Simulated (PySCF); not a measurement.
**C$_{4}$H$_{9}$NO$_{2}$Si (SMILES C=C(O[SiH3])C(=O)NC): density, localisation and related maps**

Input

```
{"job": {"kind": "nmr", "xc": "PBE0", "basis": "pcSseg-1"}, "charge": 0, "multiplicity": 1}
C     -0.932089    -1.946576    -0.616141
C     -0.436199    -0.777607    -0.228919
O     -1.090089     0.137143     0.523733
Si    -2.581472     0.159113     1.186056
C      0.958967    -0.381455    -0.623926
O      1.671125    -1.097116    -1.300808
N      1.330180     0.826491    -0.155546
C      2.626321     1.398982    -0.405908
H     -0.320851    -2.596781    -1.214222
H     -1.924142    -2.266011    -0.352128
H     -2.501132     1.465369     1.823541
H     -3.610000     0.081224     0.149535
H     -2.742544    -0.941459     2.134986
H      0.665020     1.345991     0.396911
H      3.189704     0.681200    -1.000336
H      2.536745     2.336231    -0.958933
H      3.153459     1.587291     0.531382
```

Command:

```sh
OMP_NUM_THREADS=1 python probes_run.py task.json out
```

Geometry: GFN2-xTB.

All numbers below come from PBE0/pcSseg-1, SCF density, gas phase, non-relativistic in PySCF 2.14.0.

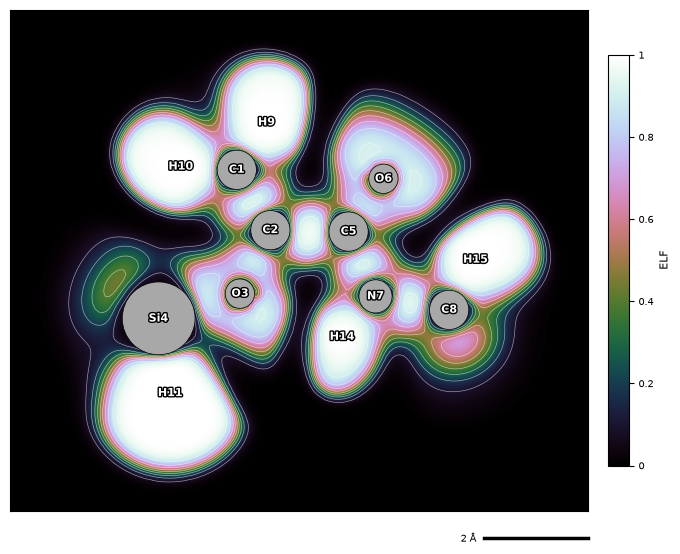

Figure 1. ELF on the plane of atoms O3, C2 and C5. Grey discs cover the atomic cores.

Q: What do the fields say about this system?

A:
- Atoms in the plane: C, O, Si, N and H.
- C–O (1.22 Å): the ELF peaks at about 0.85 between the atoms; a short, multiple covalent bond.
- C–C (1.33 Å): the ELF peaks at about 0.95 between the atoms; a multiple bond.
- C–N (1.35 Å): the ELF peaks at about 0.90 between the atoms, as expected for localised, covalent bonding.
- Si–O (1.63 Å): the ELF peaks at about 0.85 between the atoms: a shared but strongly polarised pair.
- N–H (1.01 Å): the ELF climbs to about 1 towards the hydrogen, as it does in any bond to H; a covalent bond by its length.
- The ELF also peaks beside O3 and O6, away from the bonds: lone-pair regions.

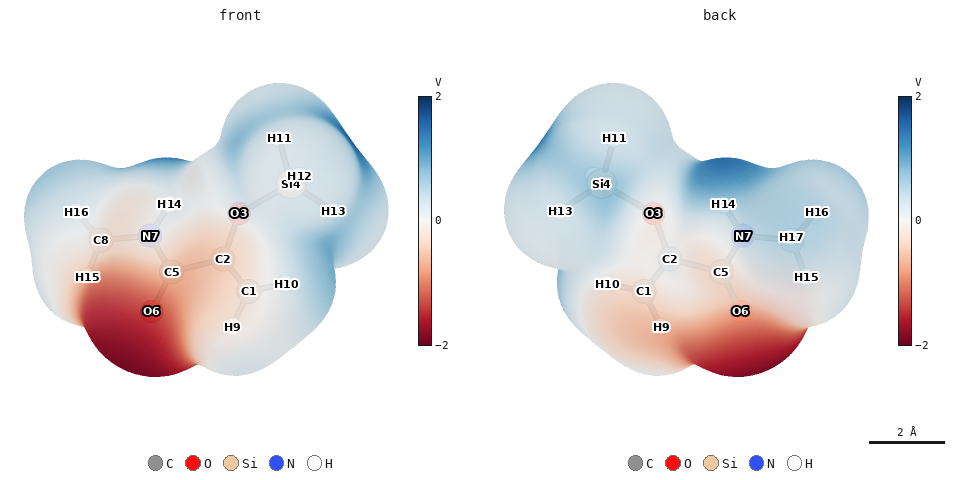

Figure 2. The electrostatic potential painted on the density surface at 0.001 e/bohr³, seen from the front and from behind; the colour scale runs from red (negative) to blue (positive).

Q: Which sites attract a positive test charge, and which a negative one?

A: A positive charge is drawn to the negative regions and a negative charge to the positive ones. The most negative region (about −1.9 V) lies over O6, the most positive (about +1.5 V) over Si4 and H14. O6 is a likely acceptor of a hydrogen bond.

The PBE0/pcSseg-1 NMR shielding run behind this (17 atoms in its input) took 41 s on one thread of Arm Neoverse V1, with a peak memory of 0.84 GiB. The host was shared with other jobs, which can slow a run.
